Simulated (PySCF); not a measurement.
## Single-point calculation of SrCl (charge +1)

- system: SrCl, charge +1
- method: RHF/crenbl, mp2 (PySCF 2.14.0)

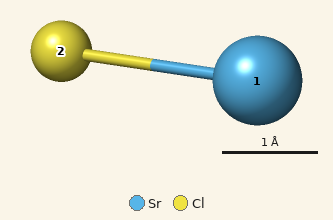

Fig. 1: The structure (ball-and-stick view, seen at a tilt; atoms are numbered from 1 in the order of the input). Sticks mark near contacts. Bond lengths as drawn: Cl–Sr 2.51 Å.

Key numbers

| quantity | value |
| --- | --- |
| outcome | converged |
| SCF energy | −44.879403 hartree |
| hardware | 1 CPU thread, shared host |
| wall time | 0.68 s |

Input file
```python
from pyscf import gto, scf, mp

mol = gto.M(
    atom='Sr 0 0 0; Cl 0 0 2.507',
    basis='crenbl',
    ecp={'Sr': 'crenbl', 'Cl': 'crenbl'},
    charge=1,
    spin=0,
    verbose=4,
)
mf = scf.RHF(mol)
mf.kernel()
mp.MP2(mf).kernel()
mf.dip_moment()
print('orbital energies (hartree):', mf.mo_energy[..., max(0, mol.nelec[1]-3):mol.nelec[0]+3].round(4))
```

Launched with:
```bash
OMP_NUM_THREADS=1 python input.py
```

Log
```
PySCF version 2.14.0

[INPUT] verbose = 4
[INPUT] num. atoms = 2
[INPUT] num. electrons = 16
[INPUT] charge = 1
[INPUT] spin (= nelec alpha-beta = 2S) = 0
[INPUT] symmetry False subgroup None
[INPUT] Mole.unit = angstrom
[INPUT] Symbol           X                Y                Z      unit          X                Y                Z       unit  Magmom
[INPUT]  1 Sr     0.000000000000   0.000000000000   0.000000000000 AA    0.000000000000   0.000000000000   0.000000000000 Bohr   0.0
[INPUT]  2 Cl     0.000000000000   0.000000000000   2.507000000000 AA    0.000000000000   0.000000000000   4.737543394285 Bohr   0.0

nuclear repulsion = 14.7755902530515
number of shells = 18
number of NR pGTOs = 36
number of NR cGTOs = 36
basis = crenbl
ecp = {'Sr': 'crenbl', 'Cl': 'crenbl'}

******** <class 'pyscf.scf.hf.RHF'> ********
method = RHF
initial guess = minao
damping factor = 0
level_shift factor = 0
DIIS = <class 'pyscf.scf.diis.CDIIS'>
diis_start_cycle = 1
diis_space = 8
diis_damp = 0
SCF conv_tol = 1e-09
SCF conv_tol_grad = None
SCF max_cycles = 50
direct_scf = True
direct_scf_tol = 1e-13
Set gradient conv threshold to 3.16228e-05
Initial guess from minao.
init E= -21.2967360303367
  HOMO = -0.516000046667242  LUMO = -0.19064779012379  gap/eV = 8.85329
cycle= 1 E= -44.8448416109121  delta_E= -23.5  |g|= 0.837  |ddm|= 11.3
  HOMO = -0.500024824690358  LUMO = -0.213307461567655  gap/eV = 7.80198
cycle= 2 E= -44.8786404266655  delta_E= -0.0338  |g|= 0.0593  |ddm|= 0.488
  HOMO = -0.537902264718388  LUMO = -0.209436830849427  gap/eV = 8.93800
cycle= 3 E= -44.8793325753581  delta_E= -0.000692  |g|= 0.0129  |ddm|= 0.111
  HOMO = -0.528828983486344  LUMO = -0.20938265039994  gap/eV = 8.69258
cycle= 4 E= -44.8793966763745  delta_E= -6.41e-05  |g|= 0.00238  |ddm|= 0.0217
  HOMO = -0.52949963442525  LUMO = -0.209253716650043  gap/eV = 8.71434
cycle= 5 E= -44.8794027440514  delta_E= -6.07e-06  |g|= 0.000552  |ddm|= 0.00948
  HOMO = -0.529327889891427  LUMO = -0.209269226741204  gap/eV = 8.70924
cycle= 6 E= -44.8794033030715  delta_E= -5.59e-07  |g|= 0.000176  |ddm|= 0.00354
  HOMO = -0.5292754108725  LUMO = -0.209293075634277  gap/eV = 8.70716
cycle= 7 E= -44.8794033580954  delta_E= -5.5e-08  |g|= 2.12e-05  |ddm|= 0.00156
  HOMO = -0.529268820303608  LUMO = -0.209294491153403  gap/eV = 8.70694
cycle= 8 E= -44.8794033585952  delta_E= -5e-10  |g|= 3.77e-06  |ddm|= 0.000112
  HOMO = -0.529268042420555  LUMO = -0.20929477164229  gap/eV = 8.70692
```

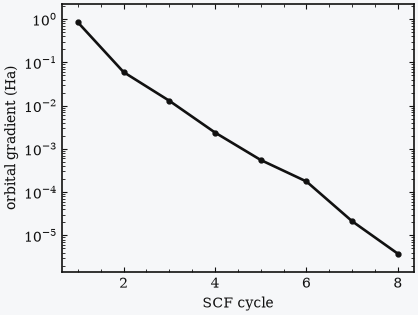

Fig. 2: Convergence of the self-consistent field: orbital gradient against the SCF cycle. The residual falls at every step.

```
Extra cycle  E= -44.8794033586112  delta_E= -1.59e-11  |g|= 1.35e-06  |ddm|= 1.32e-05
converged SCF energy = -44.8794033586112

******** <class 'pyscf.mp.mp2.RMP2'> ********
nocc = 8, nmo = 36
E(RMP2) = -44.9437500290655  E_corr = -0.0643466704543547
E(SCS-RMP2) = -44.9444047968046  E_corr = -0.0650014381934756
E_corr(same-spin) = -0.0140937304058655
E_corr(oppo-spin) = -0.0502529400484893

WARN: System has nonzero charge 1; the dipole moment is origin-dependent.
Location of origin: [0. 0. 0.]

Dipole moment(X, Y, Z, Debye):  0.00000, -0.00000, -10.26335
orbital energies (hartree): [-0.5392 -0.5293 -0.5293 -0.2093 -0.1202 -0.1202]
```

Hardware: one thread of Arm Neoverse V2. The machine was shared with other jobs.
